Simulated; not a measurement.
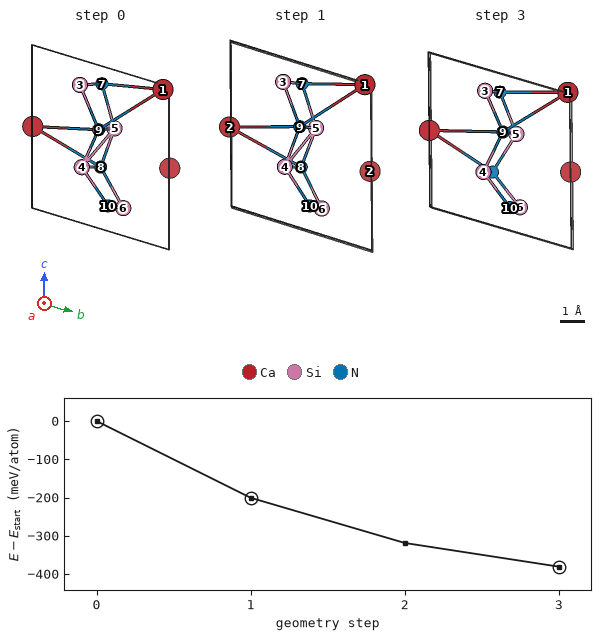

Frames of a relaxation of crystalline CaSi2N2 (a generated structure, set up in P1) (coarse preliminary run), marked on the history of the run. Style: ball-and-stick. Shown: the cell of the calculation, along the a axis.

All numbers below come from an electronic-structure code, DFT PBE, scalar-relativistic, plane waves, PAW. Settings: plane-wave cutoff 420 eV; k-point mesh 6 × 6 × 4; occupations gaussian; smearing width 0.2 eV; no spin polarisation; cell and atoms relaxed; force threshold 0.025 eV/Å; at most 60 steps.

What happens along the run?

The run was cut off at its time limit before the relaxation converged, so the last structure is only a point on the way. The largest move relative to the cell is that of N8, 0.42 Å roughly along [−2 −2 −1]. Largest moves by element: N 0.42 Å, Si 0.36 Å, Ca 0.36 Å. The volume changes by +0.3 %, with a 3.584 → 3.715 Å (+3.7 %), b 6.251 → 6.481 Å (+3.7 %), c 6.818 → 6.466 Å (−5.2 %), α 105.6° → 105.8°, β 91.8° → 90.3°, γ 106.8° → 109.7°. Near-neighbour distances that change, for instance: Ca1–N8 3.620 → 2.984 Å, Ca1–N7 3.192 → 3.726 Å, Si4–N8 2.444 → 1.915 Å, Si4–Si6 3.260 → 2.802 Å. New bonds form, among them: Ca1–N8 (3.62 → 2.98 Å), Si4–N8 (2.44 → 1.91 Å). Bond angles that change, for instance: Si5–N8–Si6 131.3° → 109.9°, Si3–N7–Si3 125.4° → 145.3°, N7–Si3–N7 125.4° → 145.3°. The space group stays P1 (No. 1). After 3 geometry steps the energy has fallen by 381 meV per atom. The largest force component goes from 9.9 to 1.3 eV/Å. The pressure goes from 12.14 to 2.80 GPa. The run took 7.6 min on 1 thread of Intel(R) Xeon(R) Processor @ 2.50GHz (Skylake/Cascade Lake), on a shared host, peak memory 0.59 GiB. From step 0 to 1: Si atoms move most (0.16 Å), volume +6.7 %, energy −201 meV per atom. From step 1 to 3: N8 moves most (0.40 Å), volume −6.0 %, energy −180 meV per atom.
